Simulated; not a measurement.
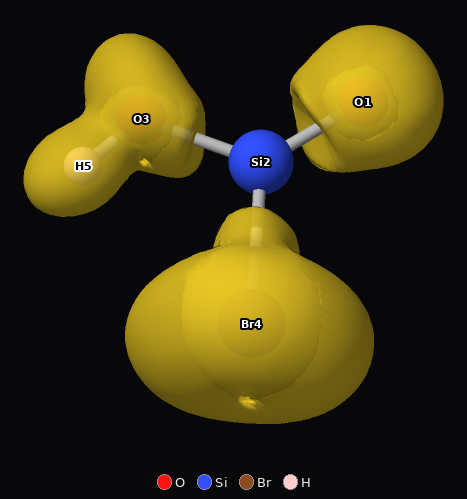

Figure 1: BrHO₂Si (SMILES O=[Si](O)Br). Isosurface of the ELF at 0.75 (yellow), seen at a tilt. Core shells and regions of very low density are left out.

Geometry: PBE0-D4/def2-TZVP.

These are results of RKS PBE0-D4/def2-TZVPP, not measurements.

```xyz
5

O    -0.6604   -1.7198    0.8529
Si   -0.2606   -0.4314    0.1828
O     1.1942    0.2567    0.2319
Br   -1.5894    0.8109   -1.0256
H     1.3163    1.0837   -0.2419
```

**What do the ELF domains correspond to?**

At this value the surface marks out one region on Br in which the atom's valence shell and bonds are merged, one region wrapped around O (its lone pairs, merged into a ring or cap) and one joined region spread over several atoms (H, O), in which their bonds and any lone pairs are merged.

Values along some short contacts:
Si–O (1.51 Å): the ELF peaks at about 0.80 between the atoms; a short, strongly polar bond. Si–Br (2.18 Å): the ELF peaks at about 0.85 between the atoms: a shared but strongly polarised pair.

Run time: the PBE0-D4/def2-TZVPP run behind this (5 atoms in its input) took 1.7 s (wall time) on 2 threads of Intel Xeon 6975P-C. The command was `dft run in.yaml --threads 2 --pin off --events-out ev --progress --plain --max-ram 4352MiB`. The host was shared, so the time is rough. The program was a development build.
